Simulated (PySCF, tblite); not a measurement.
# BrF: metal-cation adducts

What do calculations give for the metal-cation adducts of BrF (`FBr`)?

Computed with tblite 0.8.0 and PySCF 2.14.0 and routines of our own; the level stands in each step. Atoms count from 0.

### 1 The system as given

2 atoms, charge 0, multiplicity 1; geometry from: start built from the parent or by distance geometry.

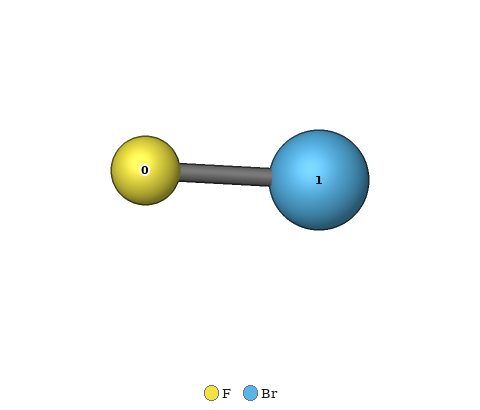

The starting geometry (fluorine yellow, bromine blue).

### 2 Optimising the geometry with GFN2-xTB

The job: settings as JSON, then the geometry in Å.

```
{"job": {"kind": "relax", "xc": "GFN2-xTB", "basis": "xTB"}, "charge": 0, "multiplicity": 1}
F      0.935100    -0.006100    -0.005300
Br    -0.929600     0.008700    -0.023000
```

Run with:

```console
> OMP_NUM_THREADS=1 python redox_run.py task.json out
```

The driver reads the jobs from task.json and runs them one after another.

What it wrote:

```text
step      E/eV     max force
  0    -238.51968    0.803
  1    -238.53520    0.546
  2    -238.54683    0.089
  3    -238.54710    0.008
```

Relaxation path:

```csv
step,energy from step 0 (eV),largest force (eV/Å)
0,0.0000,0.8031
1,-0.0155,0.5460
2,-0.0272,0.0890
3,-0.0274,0.0080
```

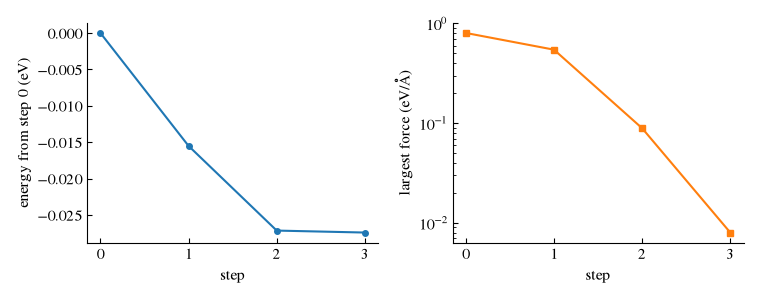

Energy and force, step by step.

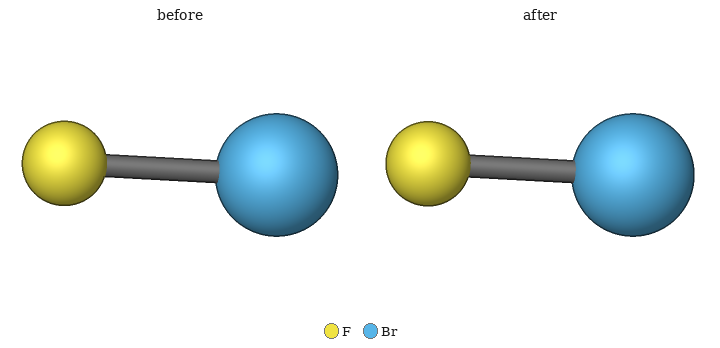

The geometry before (left) and after (right).

The bond:

```csv
bond,before (Å),after (Å),change (Å)
F0–Br1,1.865,1.800,-0.065
```

The next job starts from the end point, and lists it.

### 3 Harmonic vibrations with GFN2-xTB

The job: settings as JSON, then the geometry in Å.

```
{"job": {"kind": "ir", "xc": "GFN2-xTB", "basis": "xTB"}, "charge": 0, "multiplicity": 1}
F      0.902684    -0.005861    -0.005590
Br    -0.897170     0.008397    -0.022707
```

What it wrote:

```text
mode    cm-1     km/mol
  1     498.7    146.32
ZPE 2.983  H(298)-E 12.250  G(298)-E -56.454 kJ/mol  S 230.44 J/(mol K)
```

The strongest bands and the atoms that carry them (share of the mass-weighted mode):

```csv
cm⁻¹,km/mol,atoms
499,146.3,"F0 81 %, Br1 19 %"
```

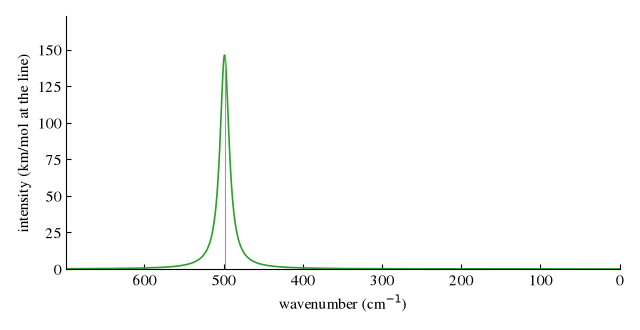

The infrared spectrum from these modes, unscaled. Lines are broadened to a width of 14 cm⁻¹ (Lorentzian).

### 4 Relaxing the molecule at PBE0-D3(BJ)/def2-SVP

The job: settings as JSON, then the geometry in Å.

```
{"job": {"xc": "PBE0", "basis": "def2-SVP", "d3": "d3bj", "grid": 1, "kind": "geom"}, "charge": 0, "multiplicity": 1}
F      0.902684    -0.005861    -0.005590
Br    -0.897170     0.008397    -0.022707
```

What it wrote:

```text
step   0  E = -2673.13979119  max force = 0.013601
step   1  E = -2673.14015880  max force = 0.000336
step   2  E = -2673.14015935  max force = 0.000035
optimisation converged
```

It took 1.8 s on 1 thread of Arm Neoverse V1, shared host.

The steps of the relaxation:

```csv
step,energy from step 0 (eV),largest force component (eV/Å)
0,0.0000,0.6994
1,-0.0100,0.0173
2,-0.0100,0.0018
```

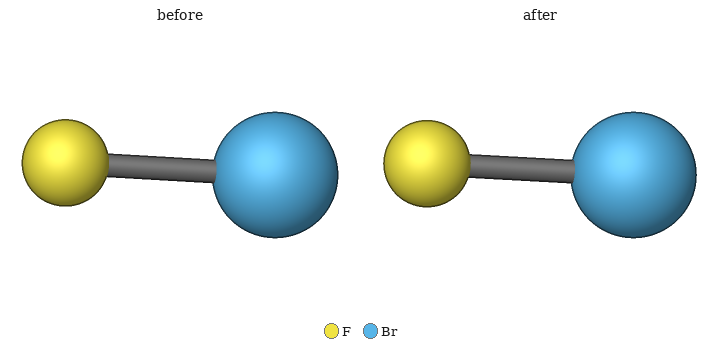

The geometry before (left) and after (right).

The bond:

```csv
bond,before (Å),after (Å),change (Å)
F0–Br1,1.800,1.772,-0.028
```

The end geometry stands in the next job.

```csv
at the end point,value
point group (found at 0.08 Å tolerance),Cinfv
"rotational constants (GHz, main isotopes)","10.515, 10.515"
dipole moment (D),1.58
```

### 5 Harmonic vibrations (BrF): PBE0-D3(BJ)/def2-SVP

The job: settings as JSON, then the geometry in Å.

```
{"job": {"xc": "PBE0", "basis": "def2-SVP", "d3": "d3bj", "grid": 2, "kind": "hessian"}, "charge": 0, "multiplicity": 1}
F      0.888577    -0.004118    -0.007676
Br    -0.883063     0.006654    -0.020621
```

What it wrote:

```text
coarse grid: 12632 points
cycle   1  E = -2673.1015959361  dE = -9.493e-01  |g| = 4.620e-01  |ddm| = 1.643e+00
cycle   2  E = -2673.0057255037  dE =  9.587e-02  |g| = 8.580e-01  |ddm| = 8.821e-01
cycle   3  E = -2673.1396850069  dE = -1.340e-01  |g| = 4.734e-02  |ddm| = 5.949e-01
cycle   4  E = -2673.1401112274  dE = -4.262e-04  |g| = 1.537e-02  |ddm| = 4.887e-02
cycle   5  E = -2673.1401589649  dE = -4.774e-05  |g| = 1.979e-03  |ddm| = 1.287e-02
cycle   6  E = -2673.1401593287  dE = -3.637e-07  |g| = 3.501e-04  |ddm| = 1.363e-03
final grid: 24680 points
cycle   7  E = -2673.1400575218  dE =  1.834e-08  |g| = 4.751e-04  |ddm| = 5.235e-04
cycle   8  E = -2673.1400574373  dE =  8.449e-08  |g| = 8.336e-04  |ddm| = 8.183e-04
cycle   9  E = -2673.1400575608  dE = -1.234e-07  |g| = 4.857e-05  |ddm| = 5.461e-04
cycle  10  E = -2673.1400575612  dE = -4.320e-10  |g| = 2.735e-06  |ddm| = 3.924e-05
cycle  11  E = -2673.1400575612  dE =  3.183e-12  |g| = 2.641e-07  |ddm| = 2.692e-06
converged SCF energy = -2673.1400575612

mode    cm-1
  1     688.4
ZPE 4.118  H(298)-E 13.102  G(298)-E -55.097 kJ/mol  S 228.74 J/(mol K)
```

Run time: 4.8 s. Hardware: 1 thread of Arm Neoverse V1, shared host; peak memory 0.56 GiB.

Zero-point energy 4.12 kJ/mol (xTB gave 2.98).

### 6 Single point (BrF): wB97X-D3(BJ)/def2-TZVP

Geometry: PBE0-D3(BJ)/def2-SVP.

The job: settings as JSON, then the geometry in Å.

```
{"job": {"kind": "sp", "xc": "wB97X", "basis": "def2-TZVP", "d3": "d3bj", "grid": 2}, "charge": 0, "multiplicity": 1}
F      0.888577    -0.004118    -0.007676
Br    -0.883063     0.006654    -0.020621
```

What it wrote:

```text
coarse grid: 12632 points
cycle   1  E = -2673.8597065803  dE = -1.010e+00  |g| = 5.015e-01  |ddm| = 1.431e+00
cycle   2  E = -2673.8600786252  dE = -3.720e-04  |g| = 5.205e-01  |ddm| = 4.744e-01
cycle   3  E = -2673.8925310860  dE = -3.245e-02  |g| = 8.656e-02  |ddm| = 2.442e-01
cycle   4  E = -2673.8935674108  dE = -1.036e-03  |g| = 1.401e-02  |ddm| = 4.008e-02
cycle   5  E = -2673.8936042194  dE = -3.681e-05  |g| = 3.925e-03  |ddm| = 9.054e-03
cycle   6  E = -2673.8936078184  dE = -3.599e-06  |g| = 8.146e-04  |ddm| = 3.189e-03
final grid: 24680 points
cycle   7  E = -2673.8936070053  dE = -3.167e-07  |g| = 4.651e-04  |ddm| = 9.926e-04
cycle   8  E = -2673.8936070309  dE = -2.562e-08  |g| = 5.845e-04  |ddm| = 5.847e-04
cycle   9  E = -2673.8936070807  dE = -4.977e-08  |g| = 6.895e-05  |ddm| = 2.394e-04
cycle  10  E = -2673.8936070840  dE = -3.382e-09  |g| = 3.371e-05  |ddm| = 1.107e-04
converged SCF energy = -2673.8936070840
```

Run time: 1.5 s. Hardware: 1 thread of Arm Neoverse V1, shared host.

### 7 Relaxing the molecule with GFN2-xTB

This step treats CsBrF+, `FBr.[Cs+]`.

The job: settings as JSON, then the geometry in Å.

```
{"job": {"kind": "relax", "xc": "GFN2-xTB", "basis": "xTB"}, "charge": 1, "multiplicity": 1}
F      0.904800    -0.010200    -0.013000
Br    -0.893800     0.015300    -0.043600
Cs    -4.674500     0.291500    -0.136900
```

What it wrote:

```text
step      E/eV     max force
  0    -233.42086    0.510
  1    -233.42605    0.342
  2    -233.43018    0.161
  3    -233.43078    0.160
  4    -233.40913    0.570
  5    -233.37766    1.495
  6    -233.41918    0.271
  7    -233.41556    0.241
  8    -233.42022    0.479
  9    -233.42141    0.355
 10    -233.42524    0.312
 11    -233.47224    0.213
 12    -233.49134    0.491
 13    -233.49439    0.322
 14    -233.49784    0.260
 15    -233.52761    0.432
 16    -233.55596    0.226
 17    -233.57245    0.565
 18    -233.64060    0.339
 19    -233.69907    0.193
 20    -233.73582    0.260
 21    -233.72551    1.196
 22    -233.76368    0.168
 23    -233.76543    0.154
 24    -233.76594    0.146
 25    -233.76645    0.141
 26    -233.76755    0.137
 27    -233.77059    0.124
 28    -233.77637    0.070
 29    -233.78187    0.149
 30    -233.78413    0.087
 31    -233.78477    0.013
 32    -233.78480    0.008
```

The steps of the relaxation: (the energy doesn't fall at every step)

```csv
step,energy from step 0 (eV),largest force (eV/Å)
0,0.0000,0.5095
1,-0.0052,0.3424
2,-0.0093,0.1611
3,-0.0099,0.1604
4,0.0117,0.5702
5,0.0432,1.4946
6,0.0017,0.2708
7,0.0053,0.2413
8,0.0006,0.4794
9,-0.0006,0.3552
10,-0.0044,0.3117
11,-0.0514,0.2127
12,-0.0705,0.4907
13,-0.0735,0.3221
14,-0.0770,0.2597
15,-0.1068,0.4321
16,-0.1351,0.2261
17,-0.1516,0.5654
18,-0.2197,0.3390
19,-0.2782,0.1933
20,-0.3150,0.2597
21,-0.3047,1.1961
22,-0.3428,0.1684
23,-0.3446,0.1539
24,-0.3451,0.1456
25,-0.3456,0.1413
26,-0.3467,0.1366
27,-0.3497,0.1240
28,-0.3555,0.0695
29,-0.3610,0.1492
30,-0.3633,0.0871
31,-0.3639,0.0132
32,-0.3639,0.0077
```

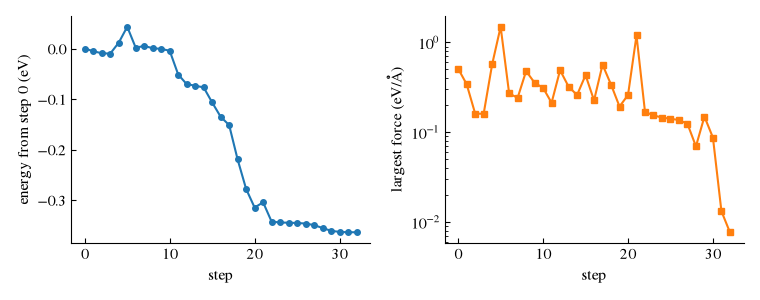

Energy and force, step by step.

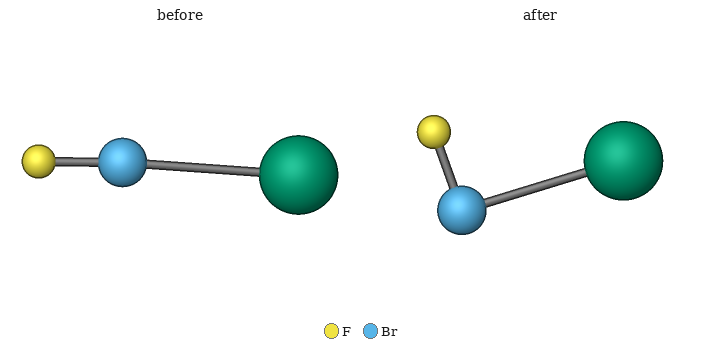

The geometry before (left) and after (right).

Close pairs (by a distance rule), those that changed most:

```csv
bond,before (Å),after (Å),change (Å)
Br1–Cs2,3.792,3.628,-0.164
F0–Br1,1.799,1.787,-0.012
```

The next job starts from the end point, and lists it.

### 8 Vibrational analysis with GFN2-xTB

The job: settings as JSON, then the geometry in Å.

```
{"job": {"kind": "ir", "xc": "GFN2-xTB", "basis": "xTB"}, "charge": 1, "multiplicity": 1}
F      0.000621    -0.665873     0.057983
Br    -0.595377     1.003973    -0.166824
Cs    -4.068755    -0.041539    -0.084622
```

What it wrote:

```text
mode    cm-1     km/mol
  1      46.9      1.51
  2      56.6      0.13
  3     500.0    139.00
ZPE 3.610  H(298)-E 18.479  G(298)-E -79.780 kJ/mol  S 329.56 J/(mol K)
```

Which atoms move in the most intense modes:

```csv
cm⁻¹,km/mol,atoms
47,1.5,"Cs2 40 %, Br1 30 %, F0 30 %"
57,0.1,"F0 55 %, Br1 40 %"
500,139.0,"F0 81 %, Br1 19 %"
```

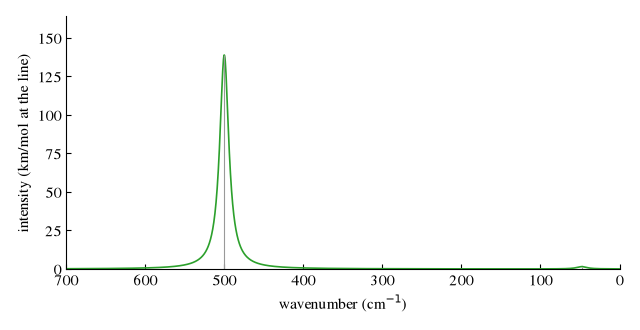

The infrared spectrum from these modes, unscaled. Lines are broadened to a width of 14 cm⁻¹ (Lorentzian).

### 9 Relaxing the molecule at PBE0-D3(BJ)/def2-SVP

This step treats CsBrF+, `FBr.[Cs+]`.

The job: settings as JSON, then the geometry in Å.

```
{"job": {"xc": "PBE0", "basis": "def2-SVP", "d3": "d3bj", "grid": 1, "kind": "geom"}, "charge": 1, "multiplicity": 1}
F      0.000621    -0.665873     0.057983
Br    -0.595377     1.003973    -0.166824
Cs    -4.068755    -0.041539    -0.084622
```

What it wrote:

```text
step   0  E = -2693.14244730  max force = 0.007969
step   1  E = -2693.14411359  max force = 0.003989
step   2  E = -2693.14458594  max force = 0.002270
step   3  E = -2693.14817956  max force = 0.004895
step   4  E = -2693.14934434  max force = 0.004656
step   5  E = -2693.14805986  max force = 0.017440
step   6  E = -2693.15124315  max force = 0.004088
step   7  E = -2693.15200267  max force = 0.003769
step   8  E = -2693.15351682  max force = 0.001916
step   9  E = -2693.15465243  max force = 0.001951
step  10  E = -2693.15483492  max force = 0.002109
step  11  E = -2693.15492126  max force = 0.003226
step  12  E = -2693.15542159  max force = 0.001019
step  13  E = -2693.15536678  max force = 0.000475
step  14  E = -2693.15540470  max force = 0.000104
step  15  E = -2693.15540182  max force = 0.000072
optimisation converged
```

It took 26 s on 1 thread of Arm Neoverse V1, shared host.

The steps of the relaxation: (the energy doesn't fall at every step)

```csv
step,energy from step 0 (eV),largest force component (eV/Å)
0,0.0000,0.4098
1,-0.0453,0.2051
2,-0.0582,0.1167
3,-0.1560,0.2517
4,-0.1877,0.2394
5,-0.1527,0.8968
6,-0.2393,0.2102
7,-0.2600,0.1938
8,-0.3012,0.0985
9,-0.3321,0.1003
10,-0.3371,0.1084
11,-0.3394,0.1659
12,-0.3530,0.0524
13,-0.3516,0.0244
14,-0.3526,0.0053
15,-0.3525,0.0037
```

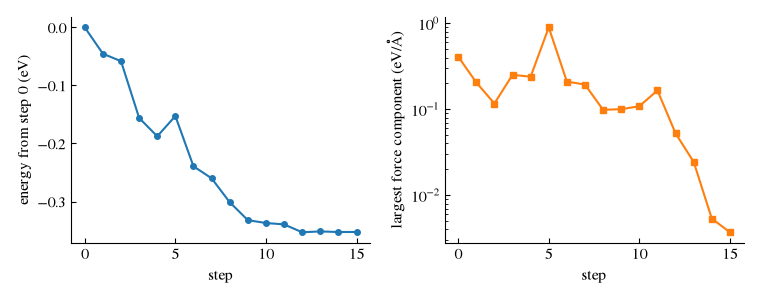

Energy and force, step by step.

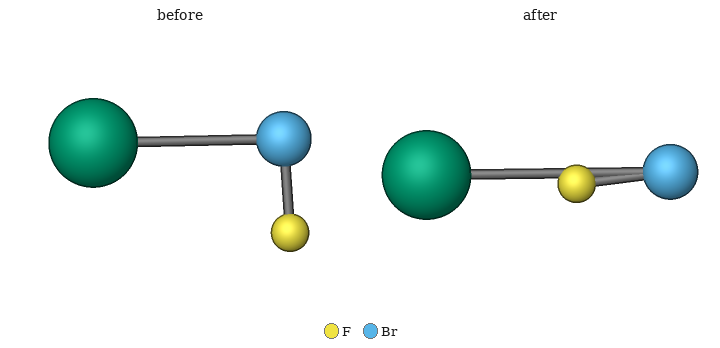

The geometry before (left) and after (right).

Distances of close pairs at the start and the end, largest changes first:

```csv
bond,before (Å),after (Å),change (Å)
F0–Cs2,4.119,2.862,-1.258
Br1–Cs2,3.628,4.640,+1.012
F0–Br1,1.787,1.798,+0.010
```

The next job starts from the end point, and lists it.

```csv
at the end point,value
point group (found at 0.08 Å tolerance),Cs
"rotational constants (GHz, main isotopes)","709.9, 0.464, 0.464"
```

[end of part 1 of 3]
